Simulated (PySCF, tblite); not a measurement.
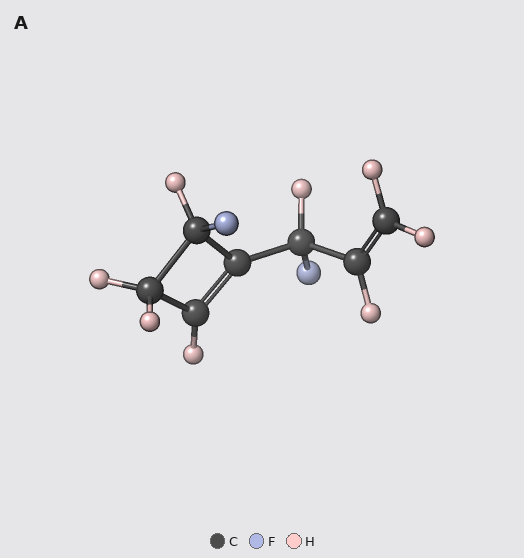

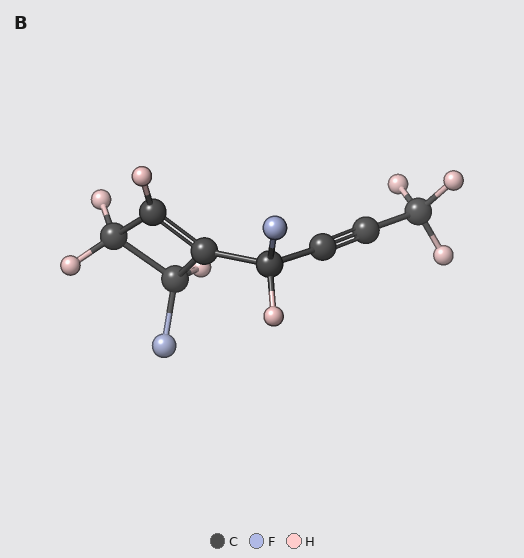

Two related species, optimised with GFN2-xTB; properties computed with PySCF 2.14.0. Both: charge 0, singlet.

> What are A and B?

A is C7H8F2 (C=C[C@@H](F)C1=CC[C@H]1F), B is C8H8F2 (CC#C[C@@H](F)C1=CC[C@@H]1F).

Compare them. With PBE0/pcSseg-1: dipole moment (D), HOMO–LUMO gap (eV), HOMO energy (Kohn–Sham orbital) (eV).

| quantity | A | B |
| --- | --- | --- |
| dipole moment (D) | 0.98 | 2.43 |
| HOMO–LUMO gap (eV) | 6.98 | 7.38 |
| HOMO energy (Kohn–Sham orbital) (eV) | −7.54 | −7.58 |

Each is one conformer, and GFN2-xTB frequency runs at these geometries show minima.

Cost: 4 timed runs behind this (inputs of 17 to 18 atoms) needed 0.89 to 74 s of wall time each, on one thread of Arm Neoverse N1. The hosts were shared with other jobs, which can slow a run.
